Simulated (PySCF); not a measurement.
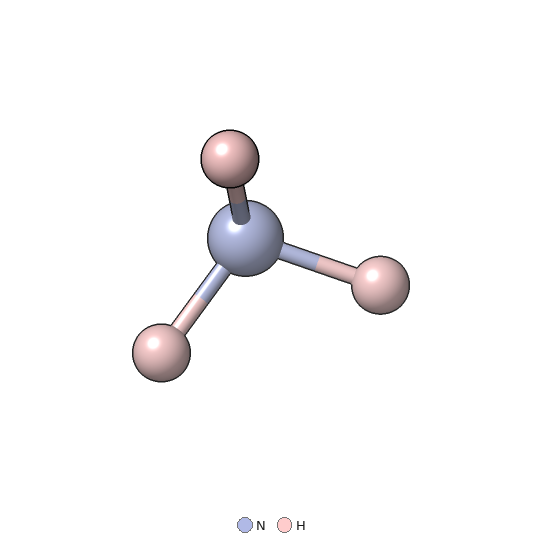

Ball-and-stick drawing of a structure. Every bond is drawn as one stick, whatever its order.

Computed geometry: PBE0-D4/def2-TZVP optimisation. No frequency run is at hand to confirm it as a minimum.

> What is the molecular formula?

NH₃, 4 atoms: 1 nitrogen and 3 hydrogen.

> Give the symmetry (Schoenflies symbol).

C3v.

Cost: the PBE0-D4/def2-TZVP relaxation behind this (4 atoms in its input) needed 2.8 s of wall time on 4 threads of Arm Neoverse V1. The host was shared, so the time is rough.
